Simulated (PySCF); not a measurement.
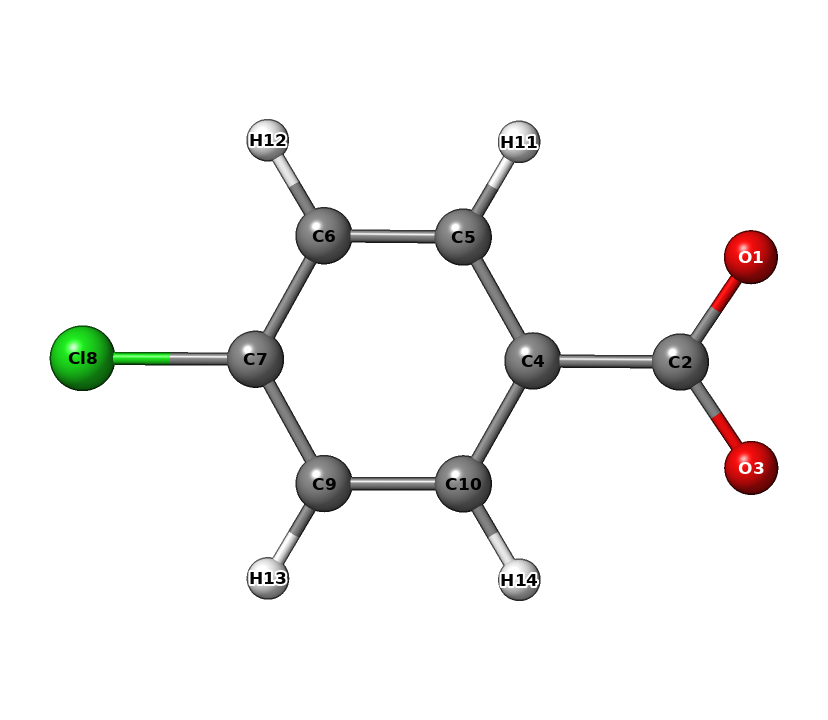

State: neutral, doublet. The geometry was computed by an optimisation with PBE0-D3(BJ)/def2-SVP. No frequency run is at hand to confirm it as a minimum. Level of theory: UKS B3LYP, IGLO-III on C Cl O, pcH-1 on H, non-relativistic (PySCF 2.14.0).

Give the isotropic hyperfine couplings (Fermi-contact term alone) of O1, C2, O3, C4, C5, C6, C7, Cl8, C9, C10, H11, H12, H13, H14.

```
atom  isotope  a_iso (MHz)
  O1      17O        −31.8
  C2      13C        −38.3
  O3      17O        −31.8
  C4      13C        −10.2
  C5      13C          7.0
  C6      13C          1.9
  C7      13C         −1.0
 Cl8     35Cl          0.0
  C9      13C          2.0
 C10      13C          7.2
 H11       1H          2.9
 H12       1H         −0.3
 H13       1H         −0.3
 H14       1H          3.0
```

Cost: the PySCF run behind this (14 atoms in its input) took 2.2 min (wall time) on one thread (processor not recorded).
